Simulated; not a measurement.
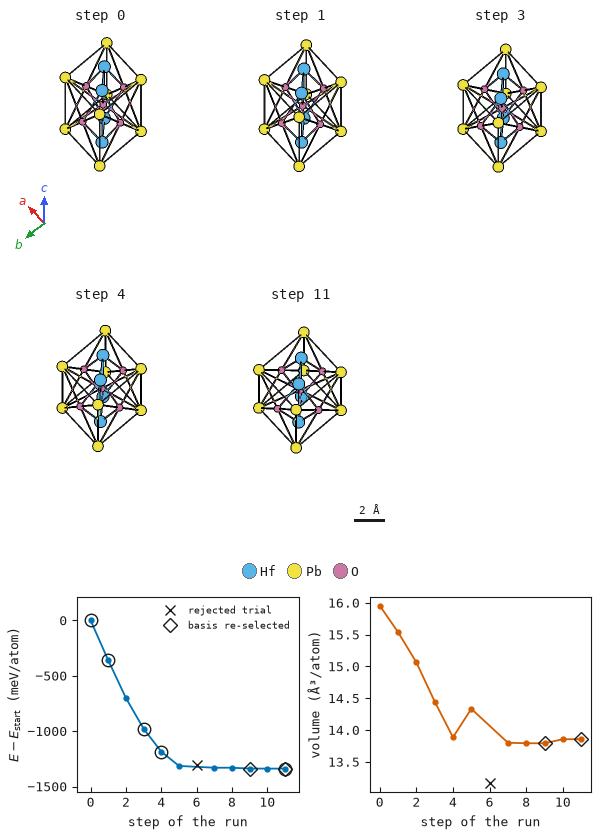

Frames of a relaxation of crystalline Hf2PbO3 (a generated structure, set up in P6/mmm) (coarse preliminary run), marked on the history of the run. The picture is a ball-and-stick view of the cell of the calculation, seen from a free direction.

The calculation used an electronic-structure code, DFT PBE, scalar-relativistic, plane waves, PAW.

The input:
```yaml
crystal:
  lattice:
    - [5.14352269, 0.0, 0.0]
    - [-2.57176135, 4.45442132, 0.0]
    - [0.0, 0.0, 4.17859258]
  atoms:
    - { symbol: Hf, position: [0.33333333, 0.66666667, 0.0] }
    - { symbol: Hf, position: [0.66666667, 0.33333333, 0.0] }
    - { symbol: Pb, position: [0.0, 0.0, 0.0] }
    - { symbol: O, position: [0.5, 0.0, 0.5] }
    - { symbol: O, position: [0.5, 0.5, 0.5] }
    - { symbol: O, position: [0.0, 0.5, 0.5] }
basis:
  ecutwfc: 420
kpoints:
  mp_grid: { grid: [6, 6, 4] }
hamiltonian:
  xc: pbe
scf:
  occupations: { method: gaussian, width: 0.1 }
  lower_state_search: "off"
output:
  forces: true
  stress: true
  eigenvalues: true
relax:
  adjacent_minimum: "off"
  f_tol: 0.04
  max_steps: 70
  cell: { stress_tol: 0.4 }
```

Run as
```bash
dft run input.yaml --threads 1 --pin off --max-ram 2048MiB --backend cpu --events-out ev --progress --plain --runs-dir out
```

**Describe the path.**

The atoms keep their places relative to the cell (all moves are under 0.005 Å). The volume changes by −13.2 %, with a = b 5.144 → 5.579 Å (+8.5 %), c 4.179 → 3.085 Å (−26.2 %). Some distances before and after: Hf1–Hf1 4.179 → 3.085 Å, Pb3–Pb3 4.179 → 3.085 Å, Hf1–O4 2.563 → 2.230 Å, Hf1–Pb3 2.970 → 3.221 Å. Bond angles that change, for instance: Hf1–O5–Hf1 109.2° → 87.5°, Hf1–O5–Hf2 70.8° → 92.5°. The space group stays P6/mmm (No. 191). Over 8 accepted moves (11 points after the start) the energy falls by 1338 meV per atom. All forces vanish by symmetry, so only the cell relaxes. Pressure: −12.07 GPa at the start and 0.00 GPa at the end. The line search rejected the trial step at point 6 of the run, counted from 0. The SCF was repeated twice at an unchanged geometry on a basis and grid sized afresh for the cell, which shifted the energy by 7.7 meV per atom at most. Energy changes below include the shifts from bases selected anew. From step 0 to 1: volume −2.6 %, energy −361 meV per atom. From step 1 to 3: volume −7.0 %, energy −617 meV per atom. From step 3 to 4: volume −3.9 %, energy −206 meV per atom. From step 4 to 11: volume −0.2 %, energy −153 meV per atom.

Limits of the set-up: the k-point mesh may be coarse for a cell with partly filled bands.

Timing: the PBE cell relaxation behind this (6 atoms in its input) took 72 s (wall time) on one thread of Intel Xeon Platinum 8275CL (Skylake/Cascade Lake), with a peak memory of 0.48 GiB. The host was shared, so the time is rough. The program was a development build.
